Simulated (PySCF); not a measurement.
## Electronic structure of C4H12F2OSi2 in real space

Input

```
{"job": {"kind": "nmr", "xc": "PBE0", "basis": "pcSseg-1"}, "charge": 0, "multiplicity": 1}
C     -2.591376    -0.418485    -1.596367
C     -1.838577    -0.341764    -0.272367
O     -0.520182     0.022535    -0.511610
Si     0.782591    -0.162569     0.456559
C      2.199853     0.230536    -0.724637
Si     3.903289    -0.026393     0.057978
C     -2.486278     0.698808     0.646703
F     -3.821096     0.498198     0.752827
F     -1.996746     0.597825     1.905275
H     -2.111543    -1.152811    -2.236888
H     -2.560002     0.549192    -2.091281
H     -3.625331    -0.706145    -1.429530
H     -1.877175    -1.308930     0.248293
H      0.819222    -1.541970     0.952832
H      0.738515     0.756870     1.593556
H      2.114562     1.262203    -1.064436
H      2.117877    -0.388236    -1.617772
H      4.941353     0.310860    -0.921767
H      4.051869     0.834564     1.230942
H      4.065212    -1.423899     0.460050
H     -2.314958     1.726552     0.295911
```

Launched as:

```sh
OMP_NUM_THREADS=1 python probes_run.py task.json out
```

Geometry: GFN2-xTB.

Level of theory: PBE0/pcSseg-1, SCF density, gas phase, non-relativistic (PySCF).

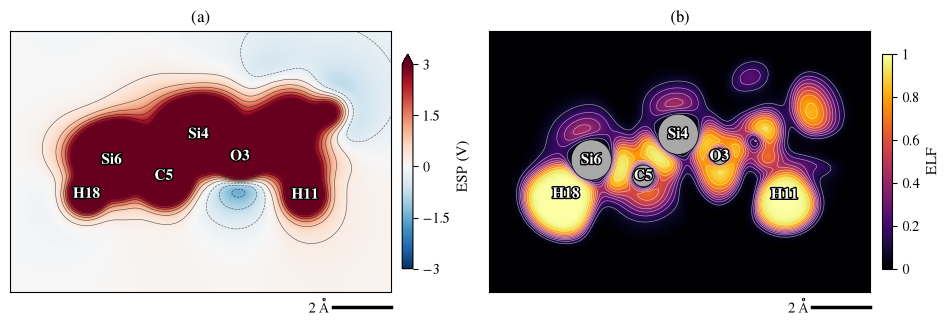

Figure 1. (a) electrostatic potential; (b) electron localisation function on the plane of atoms Si4, C5 and Si6. Grey discs cover the atomic cores in the ELF map.

### Describe what can be read from this map.

- The plane passes through O, Si, C and H nuclei.
- Si–O (1.63 Å): the ELF peaks at about 0.85 between the atoms; a shared but strongly polarised pair.
- C–Si (1.89 Å): the ELF peaks at about 0.95 between the atoms; a covalent bond.
- Si–H (1.47 Å): the ELF climbs to about 1 towards the hydrogen, as it does in any bond to H.
- The ELF also peaks beside O3 and F8, away from the bonds: lone-pair regions.
- In this plane, outside the dense part of the molecule, the potential is most negative (−1.5 V) near O3.

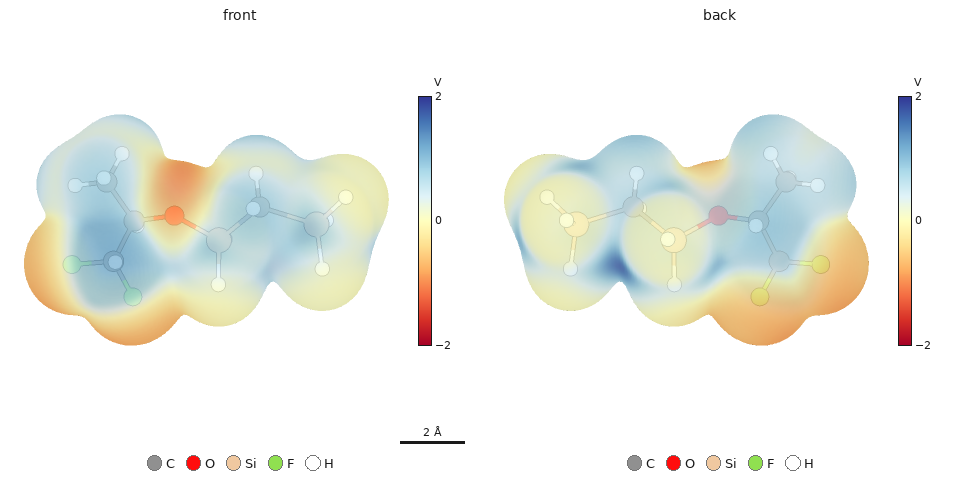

Figure 2. The electrostatic potential painted on the density surface at 0.002 e/bohr³, seen from the front and from behind; the colour scale runs from red (negative) to blue (positive).

### Describe the electrostatic potential map.

The most negative region (about −0.9 V, or −21 kcal/mol for a unit charge) lies over O3, the most positive (about +1.5 V, or +35 kcal/mol for a unit charge) over Si4 and Si6.

### What dipole moment does the calculation give?

Its dipole moment is 1.69 D.

Time and hardware: the PBE0/pcSseg-1 NMR shielding run behind this (21 atoms in its input) took 62 s (wall time) on one thread of Arm Neoverse V2, with a peak memory of 1 GiB. The host was shared with other jobs, which can slow a run.
